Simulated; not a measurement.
# C₃H₈AlNO: what the fields show

The calculation's input:

```
crystal:
  periodic: [false, false, false]
  atoms:
    - { symbol: "N", position_ang: [-2.4836, 0.7211, 0.9092] }
    - { symbol: Al, position_ang: [-0.8793, 0.7877, -0.0533] }
    - { symbol: C, position_ang: [-0.1317, -0.3446, -1.4993] }
    - { symbol: C, position_ang: [1.3168, -0.4872, -0.7811] }
    - { symbol: C, position_ang: [1.0049, 0.3618, 0.4384] }
    - { symbol: O, position_ang: [1.0681, -0.3737, 1.6299] }
    - { symbol: H, position_ang: [-3.0708, -0.0117, 0.498] }
    - { symbol: H, position_ang: [-2.2698, 0.5188, 1.876] }
    - { symbol: H, position_ang: [0.0016, 0.2163, -2.406] }
    - { symbol: H, position_ang: [-0.6281, -1.3135, -1.5738] }
    - { symbol: H, position_ang: [1.4271, -1.5606, -0.4919] }
    - { symbol: H, position_ang: [2.0912, -0.0853, -1.3811] }
    - { symbol: H, position_ang: [1.6309, 1.2789, 0.4693] }
    - { symbol: H, position_ang: [0.9095, 0.2629, 2.3945] }
basis:
  gaussian: { orbitals: "6-31G*" }
hamiltonian:
  xc: blyp
  dispersion: d4
relax:
  f_tol: 0.015
  max_steps: 40
output:
  orbitals: {}
```

Command:

```sh
dft run input.yaml --threads 2 --pin off --max-ram 3072MiB --backend cpu --events-out ev --progress --plain --runs-dir out
```

The fields are those of the relaxed geometry.

Theory: RKS BLYP-D4/6-31G*.

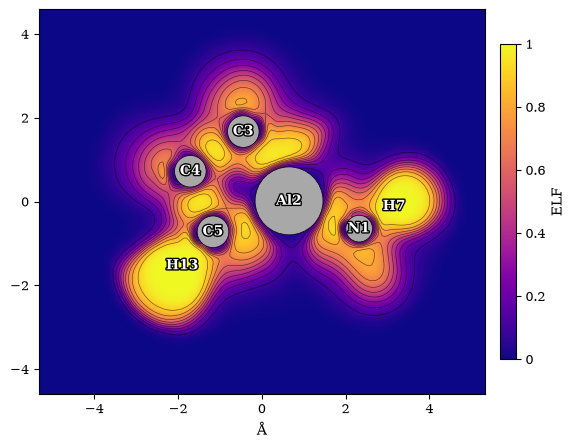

Figure 1. Electron localisation function on the plane of atoms Al2, C5 and C4. Grey discs cover the atomic cores.

Question: Interpret the plot.

Answer:
- Atoms in the plane: N, Al, C and H.
- C–C (1.54 Å): the ELF peaks at about 0.95 between the atoms: a covalent bond.
- Al–N (1.80 Å): the ELF peaks at about 0.90 in the valence shell of N, 0.7 Å from its nucleus, and is about 0.65 at the midpoint.
- C–Al (1.96 Å): the ELF peaks at about 0.90 between the atoms, as expected for a shared but strongly polarised pair.
- C–C (1.59 Å): the ELF peaks at about 0.95 between the atoms (a shared electron pair).

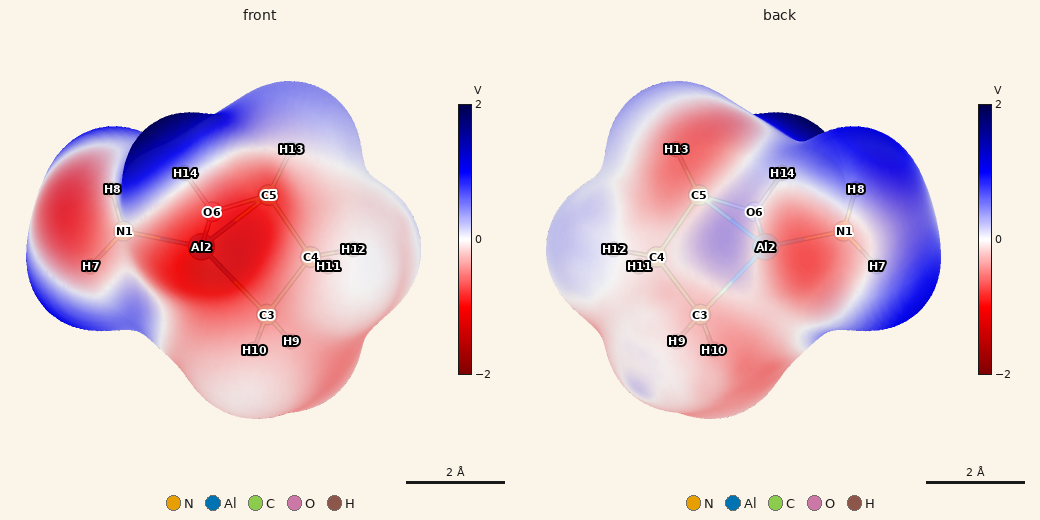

Figure 2. The molecular electrostatic potential painted on the density surface at 0.001 e/bohr³, seen from the front and from behind; red is negative and blue positive.

Question: Describe the electrostatic potential map.

Answer: The most negative region (about −1.2 V) lies over O6, the most positive (about +1.9 V) over H14. O6 is a likely acceptor of a hydrogen bond.

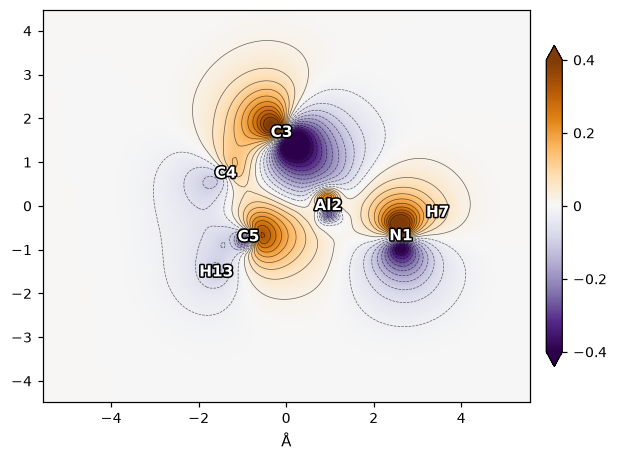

Figure 3. The HOMO−1 on the plane of atoms C3, Al2 and C5 (values in Å⁻³ᐟ²; the overall sign is arbitrary).

Question: Where does this orbital lie, and at what energy?

Answer: Its weight (Hirshfeld) is mainly on N1 (about 40 %), C3 (about 20 %), Al2 (about 15 %) and C5 (about 10 %). Its energy is −5.14 eV.

Timing: the BLYP-D4/6-31G* relaxation behind this (14 atoms in its input) took 71 s of wall time on 2 threads of Arm Neoverse V2, with a peak memory of 0.16 GiB. The host was shared with other jobs. The program was a development build.
